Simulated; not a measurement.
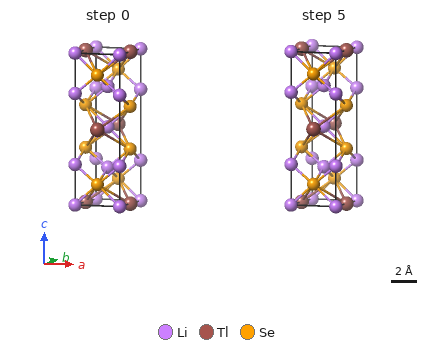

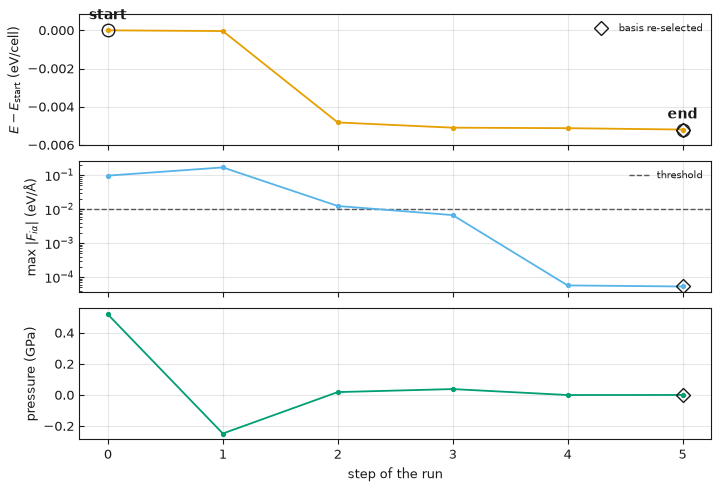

First and last geometry of a relaxation of a crystal of Li₃TlSe₂ (built on the Ca3SiBr2-71 type type), with the history of the run. A ball-and-stick model of the conventional cell (2 times the calculation's cell), seen slightly off an axis. Lengths and directions refer to the drawn axes.

Method: DFT, r2SCAN+rVV10, plane waves, PAW.

The input:
```yaml
crystal:
  lattice:
    - [-1.9423820357, 2.490530195, 6.2464607925]
    - [1.9423820357, -2.490530195, 6.2464607925]
    - [1.9423820357, 2.490530195, -6.2464607925]
  atoms:
    - { symbol: Li, position: [0.2663046675, 0.2663046675, 0.0] }
    - { symbol: Li, position: [0.0, 0.0, 0.0] }
    - { symbol: Li, position: [0.7336953325, 0.7336953325, 0.0] }
    - { symbol: Tl, position: [0.5, 0.0, 0.5] }
    - { symbol: Se, position: [0.8598879665, 0.3598879665, 0.5] }
    - { symbol: Se, position: [0.1401120335, 0.6401120335, 0.5] }
kpoints:
  mp_grid: { grid: [8, 8, 8] }
hamiltonian:
  xc: r2scan
  dispersion: rvv10
scf:
  occupations: { method: fermi_dirac, width: 0.03 }
relax:
  f_tol: 0.01
  cell: {}
  max_steps: 120
```

Launched with:
```bash
dft run input.yaml --threads 2 --pin off --max-ram 29491MiB --backend cpu --events-out ev --progress --plain --runs-dir out
```

Question: Did the run converge, and what did it change?

Answer: It converged. The largest moves relative to the cell, 0.022 Å, are those of Li1 and Li3. Li3 goes along +c. By element the largest moves are Li 0.022 Å, Se 0.006 Å. Tl stays in place. The drawn cell changes as follows: a 3.885 → 3.904 Å (+0.5 %), b 4.981 → 4.990 Å (+0.2 %), c 12.493 → 12.617 Å (+1.0 %); the volume changes by +1.7 %. Near-neighbour distances that change, for instance: Li2–Se5 2.615 → 2.638 Å, Tl4–Se5 3.611 → 3.631 Å, Li1–Se5 2.751 → 2.767 Å, Li2–Tl4 2.491 → 2.495 Å. The space group stays Immm (No. 71). The energy falls by 5.2 meV per cell of the calculation in 4 accepted moves (5 points after the start). The largest force component goes from 0.098 to under 0.0001 eV/Å. The pressure goes from 0.52 to 0.00 GPa. At 1 point the geometry stayed and the basis and grid were re-selected for the new cell (energy shift of 0.1 meV per cell of the calculation at most each time). The run took 94 s on 2 threads of AMD EPYC 7R13 Processor (Zen 3), with other jobs on the host, peak memory 1.2 GiB.
